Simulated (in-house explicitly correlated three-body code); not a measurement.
Two electrons around a point charge Z = 31.254. Computed variationally in 260 exponentially correlated functions with an in-house code, non-relativistic, converged to about 10⁻⁸ of the energy. Wanted, and plotted below: the bound S and P states that converged, by term and principal number n, on a logarithmic scale of binding.

The ground state is bound by 12.76 keV. The n = 2 states drawn run, from the deepest, 2 ³S (3164 eV), 2 ³P (3133 eV), 2 ¹S (3129 eV), 2 ¹P (3106 eV). Exchange puts 2 ³S below 2 ¹S by 35.5 eV and 2 ³P below 2 ¹P by 26.8 eV. Quantum defects n − (Z − 1)/√(2 E(binding)): 2 ³S 0.016, 2 ³P 0.006, 2 ¹S 0.005, 2 ¹P −0.002.

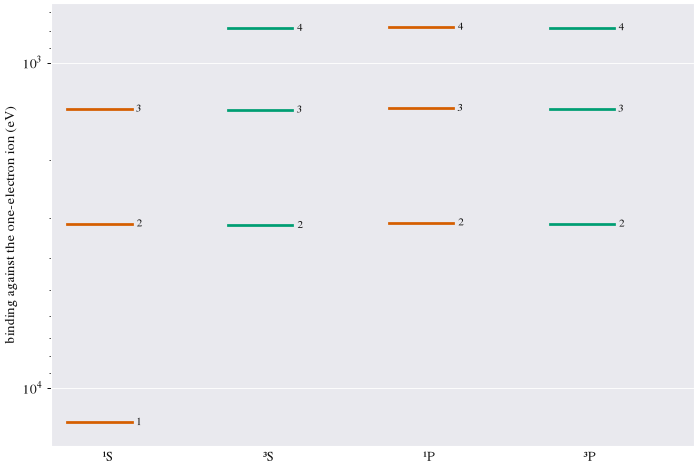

The run behind this took 74 s (wall time) on one thread of Arm Neoverse N1. The host was shared with other jobs, which can slow a run.
